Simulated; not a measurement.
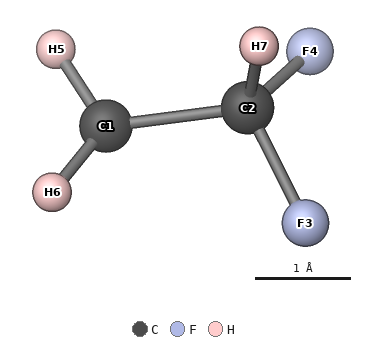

**Figure 1.** The structure as given in the input (ball-and-stick view, seen at a tilt; atoms are numbered from 1 in the order of the input). Bond lengths as drawn: C–C 1.54 Å, C–F 1.38 Å and C–H 1.08 to 1.11 Å.

## Single-point calculation, with input and output: C2H3F2 (charge +1)

The run: single-point calculation of C2H3F2, charge +1. Method and program: HF/STO-3G, UHF.

The geometry was optimised with HF/STO-3G.

## Log
```
Functional definition: HF
  name "HF"
  exchange = exact_x
  correlation = 0
329 factors; integrals over basis functions are off by at most 3.3e-5 eV
mean field evaluation 1: about -7402.3278 eV, gradient 2.8e1 eV
mean field evaluation 2: about -7402.4902 eV, gradient 2.8e1 eV
mean field evaluation 4: about -7408.7363 eV, gradient 2.0e0 eV
mean field evaluation 8: about -7408.7846 eV, gradient 4.9e-2 eV
mean field evaluation 16: about -7406.6228 eV, gradient 5.8e-1 eV
mean field -7408.78466489 eV, -272.2678145799 hartree, gradient 9.8e-6 eV, S^2 0.000000; 0 other end points of the search recorded, 0 dependent functions left out
reference -7408.78466489 eV, -272.2678145799 hartree; 16, 16 occupied and 7, 7 virtual orbitals, 329 factors
Total energy: -7408.78466489 eV, -272.2678145799 hartree
```

The run was set up as follows.

## The input
```yaml
crystal:
  periodic: [false, false, false]
  atoms:
    - {symbol: C, position_ang: [-0.543074, 0.735652, 0.005275]}
    - {symbol: C, position_ang: [0.342998, -0.520026, 0.001983]}
    - {symbol: F, position_ang: [0.531155, -0.991304, 1.286576]}
    - {symbol: F, position_ang: [-0.240591, -1.530556, -0.736885]}
    - {symbol: H, position_ang: [-1.006113, 1.038349, -0.924867]}
    - {symbol: H, position_ang: [-0.362399, 1.488174, 0.761748]}
    - {symbol: H, position_ang: [1.339224, -0.288289, -0.439730]}
basis:
  gaussian: {orbitals: STO-3G}
total_charge: 1
magnetization: {spin_polarized: true, initial_magnetization: 0}
hamiltonian: {xc: hf}
```

Launched with:
```bash
dft run molecule.yaml --threads 1 --pin off --max-ram 3480MiB --events-out events.jsonl --progress --plain --runs-dir runs
```

## Summary

- outcome: converged
- total energy: −272.267815 hartree
- basis functions: 23
- SCF solution under orbital rotations: stable
- hardware: 1 thread of Arm Neoverse N1, 112 GiB of memory available, shared host
- peak memory: 0.081 GiB

The run behind this (7 atoms in its input) took 0.3 s of wall time on one thread of Arm Neoverse N1. The machine was shared with other jobs. The program was a development build.
